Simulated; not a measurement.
# Run report: BAs, single-point calculation

BAs (slab, 4 atoms in the cell), computed with DFT PBE+D3(BJ), scalar-relativistic, plane waves, PAW, no spin polarisation.

Figures and captions count atoms from 1; the log counts them from 0 in places.

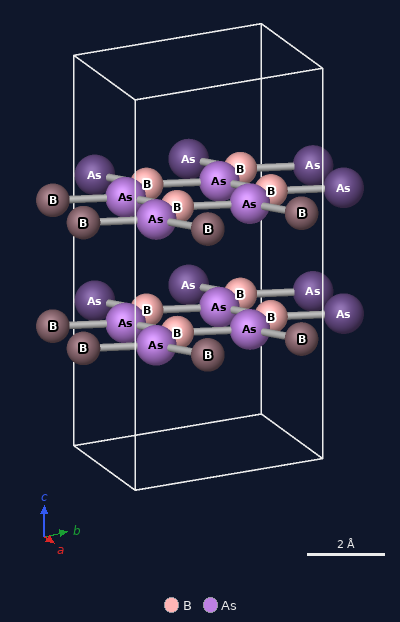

Figure 1. The structure (ball-and-stick view of the 2 × 2 repeat of the cell, with the vacuum cut short, seen slightly off an axis; neighbours outside the cell are drawn fainter). An atom can appear more than once, as a periodic image. Near neighbours in the periodic cell (some may lie outside the picture): B has 3 As at 1.95 Å; As has 3 B at 1.95 Å.

The input:
```yaml
crystal:
  lattice:
    - [3.3752581671, 0.0, 0.0]
    - [-1.6876290836, 2.923059317, 0.0]
    - [0.0, 0.0, 17.5]
  atoms:
    - { symbol: B, position: [0.3333333333, 0.6666666667, 0.2571428571] }
    - { symbol: As, position: [0.6666666667, 0.3333333333, 0.2571428571] }
    - { symbol: B, position: [0.3333333333, 0.6666666667, 0.4474285714] }
    - { symbol: As, position: [0.6666666667, 0.3333333333, 0.4474285714] }
basis:
  ecutwfc: 420
kpoints:
  mp_grid: { grid: [9, 9, 1] }
hamiltonian:
  xc: pbe
  dispersion: d3bj
scf:
  occupations: { method: gaussian, width: 0.05 }
output:
  forces: true
  eigenvalues: true
efield:
  axis: 3
  dipole_correction: true
  ramp_width: 0.04
```

Run on 4 threads of AMD EPYC (Zen 5), 64 GiB of memory available, shared host.

Launch command:
```bash
dft run input.yaml --threads 4 --pin off --max-ram 12288MiB --backend cpu --events-out ev --progress --plain --runs-dir out
```

What the program printed:
```
Engine: dft, x86_64-unknown-linux-gnu
Pseudopotentials: kind: paw
Pseudopotential: B, paw, valence charge 3, recommended cutoff 420 eV (normal), B.paw
Pseudopotential: As, paw, valence charge 15, recommended cutoff 420 eV (normal), As.paw
Functional definition: PBE
  parameter kappa = 0.804
  parameter beta = 0.06672455060314922
  exchange = pbe_x(kappa = kappa, mu = beta*pi^2/3)
  correlation = pbe_c(beta = beta)
Crystal: 4 atoms, lattice volume = 172.656 Å³
Basis set: ecut = 420 eV, 3407 PW (Γ), exchange–correlation on 48×48×240 points (8 copies of the dense FFT grid, shifted against one another)
Bands: 22, of which v1, the nominal top of the filled ones, is band 18 counted from 1 (17 counted from 0)
Symmetry: 6 space group operations
k-points: 12 of 81 (time reversal used)
Non-local potential: B, projectors of the file, l = 0: 2, l = 1: 2, l = 2: 1
Non-local potential: As, projectors of the file, l = 0: 2, l = 1: 2, l = 2: 3, l = 3: 1
PAW form: soft (Blöchl's): semilocal exchange-correlation on the pseudo side does not see the compensation charge
PAW one-centre angular grid: B, 110 points (default); XC on 64 Gauss nodes
PAW one-centre angular grid: As, 590 points (default); XC on 64 Gauss nodes
Initial density: superposition of atomic densities (neutral atoms: chi_scale 0, normalization atom), corrected by the library's trained network
Initial wavefunctions: pseudopotential atomic-orbital guess
Functional: x = pbe(κ = 0.804, μ = 0.2195149727645171), c = pbe(β = 0.06672455060314922)
SCF iter   1: F=—  HF=-10023.116410 eV  |F-HF|=—  |Δ(HF+E_count)|=         —  Δρ=2.58e-3  dr2=3.07e-2  ethr=1.77e-3  p=0.000 e·Å  D=2.08e-5 V/Å  ΔV_dip=-0.00 eV  dr2_dipole=1.69e-9  V_vac-E_F(+/−)=4.50/4.50 eV  ⟨swp⟩=6.3  Hψ=1305  notcnv=0
efield: sawtooth ramp at fractional position 0.8323 (placed from the atoms, in the widest stretch of the axis that holds none; the zero of the levels goes with the place), width 0.0400; the density the first Hamiltonian is built on has a dipole p = 0.000 e·Å; the dipole correction subtracts the counter field D = 2.08e-5 V/Å, which shifts the + side's vacuum level by -0.00 eV against the − side's; the planar-averaged density in the ramp window peaks in size at 1.1e-4 e/Å³
preconditioner: auto → none  [insulator: Δε(μ)=0.227 eV  Ē_g=9.573 eV  σ=0.050 eV  W_gap=1.00  n_scr=10 (ndim 8)  ℏωp=11.3 eV  f_vac=0.588  D(μ)=0.03/eV (n_scr^D=0)  ε∞_Penn≈2.4]
SCF iter   2: F=—  HF=-10023.115455 eV  |F-HF|=—  |Δ(HF+E_count)|=   9.55e-4  Δρ=1.70e-3  dr2=1.37e-2  ethr=8.53e-5  p=0.000 e·Å  D=5.06e-5 V/Å  ΔV_dip=-0.00 eV  dr2_dipole=4.57e-8  V_vac-E_F(+/−)=4.76/4.76 eV  ⟨swp⟩=3.0  Hψ=510  notcnv=0
SCF iter   3: F=—  HF=-10023.112834 eV  |F-HF|=—  |Δ(HF+E_count)|=   2.62e-3  Δρ=7.41e-4  dr2=1.33e-3  ethr=3.80e-5  p=-0.000 e·Å  D=-4.22e-5 V/Å  ΔV_dip=0.00 eV  dr2_dipole=2.88e-8  V_vac-E_F(+/−)=4.66/4.65 eV  ⟨swp⟩=2.2  Hψ=370  notcnv=0
SCF iter   4: F=—  HF=-10023.113064 eV  |F-HF|=—  |Δ(HF+E_count)|=   2.30e-4  Δρ=2.80e-4  dr2=1.45e-4  ethr=3.70e-6  p=0.000 e·Å  D=1.30e-4 V/Å  ΔV_dip=-0.00 eV  dr2_dipole=2.58e-7  V_vac-E_F(+/−)=4.69/4.70 eV  ⟨swp⟩=2.0  Hψ=336  notcnv=0
SCF iter   5: F=—  HF=-10023.113088 eV  |F-HF|=—  |Δ(HF+E_count)|=   2.40e-5  Δρ=7.18e-5  dr2=5.60e-6  ethr=4.03e-7  p=-0.000 e·Å  D=-1.56e-4 V/Å  ΔV_dip=0.00 eV  dr2_dipole=4.18e-7  V_vac-E_F(+/−)=4.70/4.70 eV  ⟨swp⟩=2.0  Hψ=359  notcnv=0
SCF iter   6: F=—  HF=-10023.113083 eV  |F-HF|=—  |Δ(HF+E_count)|=   5.68e-6  Δρ=3.76e-5  dr2=9.88e-6  ethr=1.56e-8  p=0.000 e·Å  D=4.92e-4 V/Å  ΔV_dip=-0.01 eV  dr2_dipole=3.95e-6  V_vac-E_F(+/−)=4.69/4.70 eV  ⟨swp⟩=2.3  Hψ=485  notcnv=0
SCF iter   7: F=—  HF=-10023.113084 eV  |F-HF|=—  |Δ(HF+E_count)|=   1.06e-6  Δρ=2.51e-5  dr2=4.45e-6  ethr=1.56e-8  p=-0.000 e·Å  D=-3.17e-4 V/Å  ΔV_dip=0.01 eV  dr2_dipole=1.63e-6  V_vac-E_F(+/−)=4.70/4.69 eV  ⟨swp⟩=3.2  Hψ=536  notcnv=0
SCF iter   8: F=—  HF=-10023.113082 eV  |F-HF|=—  |Δ(HF+E_count)|=   1.42e-6  Δρ=8.99e-6  dr2=3.42e-7  ethr=1.24e-8  p=-0.000 e·Å  D=-7.56e-5 V/Å  ΔV_dip=0.00 eV  dr2_dipole=9.32e-8  V_vac-E_F(+/−)=4.70/4.70 eV  ⟨swp⟩=2.7  Hψ=439  notcnv=0
SCF iter   9: F=-10023.113082 eV  HF=-10023.113082 eV  |F-HF|=1.44e-8  |Δ(HF+E_count)|=   1.68e-7  Δρ=2.31e-6  dr2=1.04e-8  ethr=2.78e-10  p=-0.000 e·Å  D=-1.01e-5 V/Å  ΔV_dip=0.00 eV  dr2_dipole=1.55e-9  V_vac-E_F(+/−)=4.70/4.70 eV  ⟨swp⟩=6.8  Hψ=1204  notcnv=0
SCF 1 converged in 9 iterations: F = -10023.113082 eV  dr2 = 1.04e-8
  greatest PAW one-centre occupation: 0.999 electrons in one spin orbital (limit 2), on the As atom at site 1 (counted from 0), in its partial waves of l = 2
SCF converged after 9 iterations
Free energy (F): -10023.113082 eV
Harris-Foulkes:  -10023.113082 eV  (|F-HF|=1.44e-8)
Internal energy: -10023.113022 eV  (E = F + TS)
E sigma→0 (E₀):  -10023.113052 eV
Entropy (-TS):   -0.000060 eV (-0.015 meV/atom)
Fermi energy:    0.331650 eV
Dipole field:    D = 0.000047 V/Å  (p = 0.000045 e·Å, saw-weighted, corrected)
Work function:   Φ+ = 4.6967 eV   Φ− = 4.6975 eV
Levels:          The Fermi level and band energies are counted from a zero that moves with the ramp; work functions are not
--- Per-component energies (eV) ---
  E_band       = -809.707583
  E_kinetic    = 300.778421
  E_local      = -18948.654911  (includes V_loc(G=0)·N_el)
  E_nonlocal   = -1315.117188
  E_hartree    = 9465.254874
  E_xc         = -220.272883
  E_vxc        = -231.672874  (∫ρ·V_xc dr)
  E_paw        = -3830.300692  (= ΣΔE_a)
  E_vpaw       = 454.449679  (= ΣTr[D̂ρ^β])
  E_aug_tail   = 0.000008  (compensation charges beyond the density's cutoff)
  E_efield     = 0.000000  (sawtooth field / dipole correction)
  E_vefield    = 0.000000  (∫n·V_field dr)
  E_ewald      = 4525.992789
  E_disp       = -0.793440  (pairwise vdW)
  E_smearing   = -0.000060  (= −TS)
  E_closure    = 0.000000  (closes the sum)
  Σ components = -10023.113082   (vs F -10023.113082, Δ=0.00e0)
--- Forces (eV/Å), atoms counted from 1 ---
  atom   1  B     -0.00000000    -0.00000000    -0.35395172
  atom   2  As    -0.00000000     0.00000000    -0.53130591
  atom   3  B     -0.00000000    -0.00000000     0.35391157
  atom   4  As     0.00000000    -0.00000000     0.53130587
  max |Σ_I F_I| component: 4.02e-5 eV/Å
--- Band table (eV; the first three rows and the last of 12) ---
  k-point 0: bands = ["-35.5862", "-35.5813", "-35.5641", "-35.5641", "-35.5640", "-35.5640", "-35.5470", "-35.5470", "-35.5457", "-35.5457", "-14.1843", "-13.7335", "-5.0015", "-2.9319", "-1.6845", "-1.6845", "-1.4965", "-1.4965", "3.3257", "3.9085", "4.0557", "4.5604"]
  k-point 1: bands = ["-35.5855", "-35.5805", "-35.5637", "-35.5636", "-35.5623", "-35.5621", "-35.5476", "-35.5471", "-35.5462", "-35.5458", "-14.0118", "-13.5632", "-4.8070", "-2.7752", "-2.7437", "-2.5172", "-2.0478", "-1.8494", "3.5164", "4.0955", "4.0994", "4.7545"]
  k-point 2: bands = ["-35.5837", "-35.5788", "-35.5625", "-35.5622", "-35.5577", "-35.5575", "-35.5491", "-35.5476", "-35.5475", "-35.5461", "-13.5062", "-13.0641", "-4.8175", "-4.4934", "-4.2324", "-2.7670", "-2.5541", "-2.1799", "2.9919", "3.5547", "4.3192", "4.6970"]
  k-point 11: bands = ["-35.5786", "-35.5735", "-35.5553", "-35.5551", "-35.5518", "-35.5516", "-35.5509", "-35.5499", "-35.5494", "-35.5485", "-11.2529", "-10.8460", "-8.1799", "-7.7862", "-6.2601", "-5.9336", "-1.1616", "-0.0742", "1.0028", "1.5221", "5.2785", "6.3215"]
```

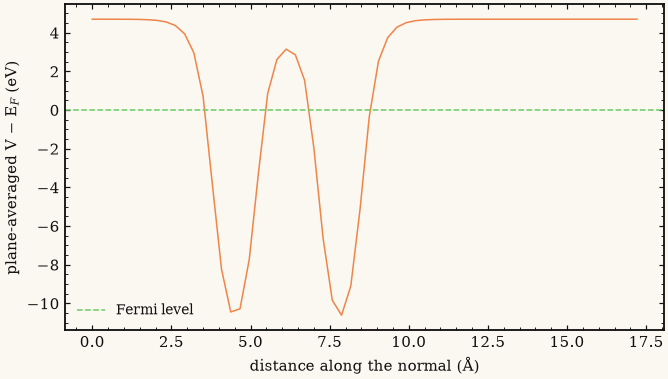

Figure 2. Plane average of the electrostatic potential energy of an electron across the cell, from the Fermi level. The vacuum level lies 4.70 eV above the Fermi level.

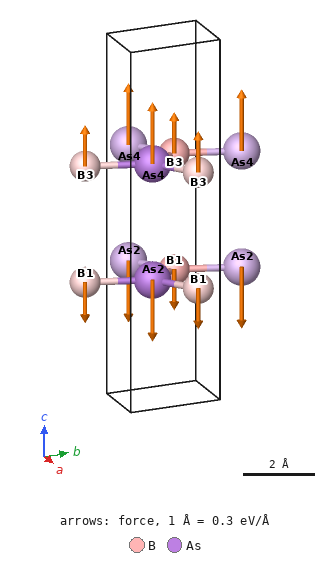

Figure 3. Forces on the atoms as orange arrows (ball-and-stick view of the cell of the calculation, with the vacuum cut short, seen slightly off an axis; neighbours outside the cell are drawn fainter; atoms are numbered from 1 in the order of the input). The largest act on As2, As4 (0.53 eV/Å); B1, B3 (0.35 eV/Å). The geometry is not a stationary point of this energy.

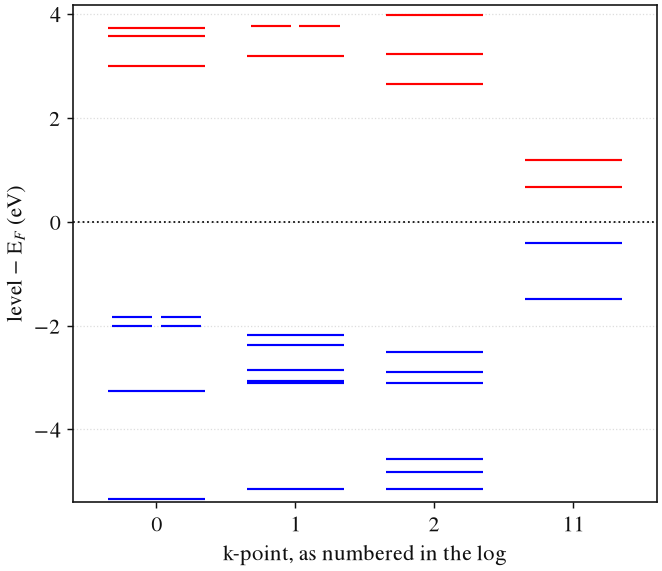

Figure 4. Kohn–Sham levels near the Fermi level (dotted) at the few k-points that the log prints; levels within 0.02 eV of each other stand side by side. Among these points the highest filled and lowest empty levels are 1.08 eV apart; the gap on the full mesh, 0.21 eV, has an edge at a point that isn't printed.

Results in brief:

| quantity | value |
| --- | --- |
| outcome | converged |
| electrons treated | 36 |
| free energy | −10023.1131 eV |
| work function, top face | 4.70 eV |
| work function, bottom face | 4.70 eV |
| Fermi energy | 0.332 eV |
| gap on the k-point mesh | 0.21 eV |
| work function (upper face) | 4.70 eV |
| largest force (length of the vector) | 0.531 eV/Å |
| wall time | 0.61 s (CPU time 2 s) |
| peak memory | 0.47 GiB |
